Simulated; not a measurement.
# CdAgC4N4: what a guessed cell relaxes into

Where does this trial cell of CdAgC4N4 go when cell and atoms are let free?

Program: an electronic-structure code. Level of theory: DFT PBE, scalar-relativistic, plane waves, PAW. These are calculated values, not measurements.

1 further run of the same task is left out (it didn't finish).

## Step 1: The structure to begin with

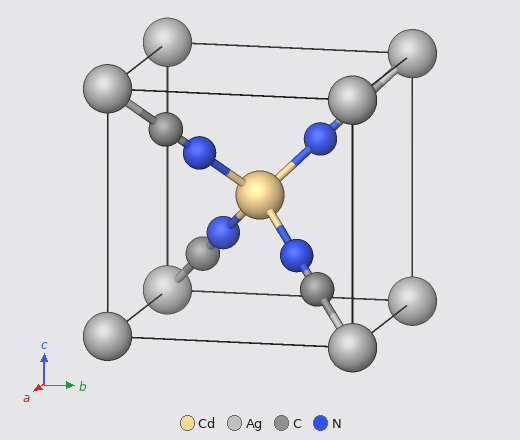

The starting structure, seen slightly off an axis (cadmium orange, silver light grey, carbon grey, nitrogen blue). Atoms on the faces are drawn again on the opposite ones.

Coordinates:

```
CELL_PARAMETERS angstrom
6.10779 0.00000 0.00000
0.00000 6.10779 0.00000
0.00000 0.00000 6.10779
ATOMIC_POSITIONS crystal
Cd 0.50000 0.50000 0.50000
Ag 0.00000 0.00000 0.00000
C 0.19113 0.19113 0.19113
C 0.19113 0.80887 0.80887
C 0.80887 0.19113 0.80887
C 0.80887 0.80887 0.19113
N 0.30173 0.30173 0.30173
N 0.30173 0.69827 0.69827
N 0.69827 0.30173 0.69827
N 0.69827 0.69827 0.30173
```

Recipe of the guess: two interpenetrating cyanide-bridged diamond nets (P-43m, No. 215). Its size is a rough estimate.

## Step 2: A first look at the guess

File input.yaml:

```yaml
crystal:
  lattice:
    - [6.1077885, 0.0, 0.0]
    - [0.0, 6.1077885, 0.0]
    - [0.0, 0.0, 6.1077885]
  atoms:
    - { symbol: Cd, position: [0.5, 0.5, 0.5] }
    - { symbol: Ag, position: [0.0, 0.0, 0.0] }
    - { symbol: C, position: [0.19113338, 0.19113338, 0.19113338] }
    - { symbol: C, position: [0.19113338, 0.80886662, 0.80886662] }
    - { symbol: C, position: [0.80886662, 0.19113338, 0.80886662] }
    - { symbol: C, position: [0.80886662, 0.80886662, 0.19113338] }
    - { symbol: "N", position: [0.30172984, 0.30172984, 0.30172984] }
    - { symbol: "N", position: [0.30172984, 0.69827016, 0.69827016] }
    - { symbol: "N", position: [0.69827016, 0.30172984, 0.69827016] }
    - { symbol: "N", position: [0.69827016, 0.69827016, 0.30172984] }
basis:
  ecutwfc: 420
kpoints:
  mp_grid: { grid: [4, 4, 4] }
hamiltonian:
  xc: pbe
scf:
  occupations: { method: gaussian, width: 0.1 }
  lower_state_search: "off"
output:
  forces: true
  stress: true
  eigenvalues: true
```

Launch:

```sh
$ dft run input.yaml --threads 1 --pin off --max-ram 2560MiB --backend cpu --events-out ev --progress --plain --runs-dir out
```

What it wrote (excerpt; [...] marks lines left out):

```text
Warning: RAYON_NUM_THREADS=1 ignored (pool sized by the plan → 1); use --threads N
[...]
Pseudopotentials: kind: paw
Pseudopotential: Cd, paw, valence charge 20, recommended cutoff 420 eV (normal), Cd.paw
Pseudopotential: Ag, paw, valence charge 19, recommended cutoff 420 eV (normal), Ag.paw
Pseudopotential: C, paw, valence charge 4, recommended cutoff 420 eV (normal), C.paw
Pseudopotential: N, paw, valence charge 5, recommended cutoff 420 eV (normal), N.paw
Functional definition: PBE
[...]
Crystal: 10 atoms, lattice volume = 227.852 Å³
Basis set: ecut = 420 eV, 4457 PW (Γ), exchange–correlation on 90×90×90 points (8 copies of the dense FFT grid, shifted against one another)
[...]
Entropy (-TS):   -0.069238 eV (-6.924 meV/atom)
Fermi energy:    -0.050165 eV
[...]
--- Forces (eV/Å), atoms counted from 1 ---
  atom   1  Cd    -0.00000000    -0.00000000    -0.00000000
  atom   2  Ag    -0.00000000     0.00000000     0.00000000
  atom   3  C      0.83575670     0.83575670     0.83575670
  atom   4  C      0.83575670    -0.83575670    -0.83575670
  atom   5  C     -0.83575670     0.83575670    -0.83575670
  atom   6  C     -0.83575670    -0.83575670     0.83575670
  atom   7  N     -0.61194219    -0.61194219    -0.61194219
  atom   8  N     -0.61194219     0.61194219     0.61194219
[...]
--- Stress (GPa, compression-positive) ---
        4.142478       0.000000       0.000000
       -0.000000       4.142478      -0.000000
        0.000000      -0.000000       4.142478
  P = ⅓ Tr σ = 4.1425 GPa (41.425 kbar)
--- Band table (eV; the first three rows and the last of 10) ---
[...]
```

Run time: 11 s. Hardware: 1 thread of Intel Xeon at 2.70GHz, shared host; peak memory 0.48 GiB.

The probe gives pressure 4.1 GPa, largest force 1.45 eV/Å, gap on this mesh none (metal). A guess like this is first relaxed loosely on the coarse mesh.

## Step 3: Spin check on a coarse mesh

input.yaml: that of step 2 with these lines changed.

```diff
@@ -7,3 +7,3 @@
     - { symbol: Cd, position: [0.5, 0.5, 0.5] }
-    - { symbol: Ag, position: [0.0, 0.0, 0.0] }
+    - { symbol: Ag, position: [0.0, 0.0, 0.0], spin: 1.0 }
     - { symbol: C, position: [0.19113338, 0.19113338, 0.19113338] }
@@ -29 +29,4 @@
   eigenvalues: true
+  populations: true
+magnetization:
+  spin_polarized: true
```

Launch:

```sh
$ dft run input.yaml --threads 1 --pin off --max-ram 2560MiB --backend cpu --events-out ev --progress --plain --runs-dir out
```

What it wrote (excerpt; [...] marks lines left out):

```text
[...]
SCF converged after 16 iterations
Magnetization: 0.9931 μB (37.9966 up, 37.0034 down)
Absolute magnetization: 0.9938 μB (∫|ρ↑−ρ↓|, with the PAW one-centre terms)
Spin contamination: 0.0005 ħ² per cell (⟨S²⟩ above its minimum at these occupations)
[...]
Free energy (F): -18377.899754 eV
[...]
E sigma→0 (E₀):  -18377.876472 eV
Entropy (-TS):   -0.046564 eV (-4.656 meV/atom)
Fermi energy:    0.009900 eV
[...]
--- Löwdin populations: 10 sites ---
  site symbol       q [e]    m [muB]
     0     Cd     18.4667     0.0099
     1     Ag     17.8650     0.3013
     2      C      4.1351     0.1183
     3      C      4.1351     0.1183
     4      C      4.1351     0.1183
     5      C      4.1351     0.1183
     6      N      5.3593     0.0418
     7      N      5.3593     0.0418
     8      N      5.3593     0.0418
     9      N      5.3593     0.0418
  spilling = 0.009209 (of n_electrons = 75.000000)
```

It took 34 s on 1 thread of Intel Xeon at 2.70GHz, shared host; peak memory 0.56 GiB.

Site by site:

| atom | moment in the atom's sphere (μB) | Löwdin electrons |
| --- | --- | --- |
| Cd1 | 0.01 | 18.47 |
| Ag2 | 0.28 | 17.87 |
| C3 | 0.03 | 4.14 |
| C4 | 0.03 | 4.14 |
| C5 | 0.03 | 4.14 |
| C6 | 0.03 | 4.14 |
| N7 | 0.02 | 5.36 |
| N8 | 0.02 | 5.36 |
| N9 | 0.02 | 5.36 |
| N10 | 0.02 | 5.36 |

The Löwdin counts miss 0.69 of the 75 electrons, which the atomic orbitals do not span, so they are no charges.

The same cell is solved with trial moments on Ag. The largest site moment that stays is 0.28 μB and the cell's total 0.99 μB. The workflow keeps spin only above 0.25 μB on a site, so spin is kept from here on.

[end of part 1 of 3]
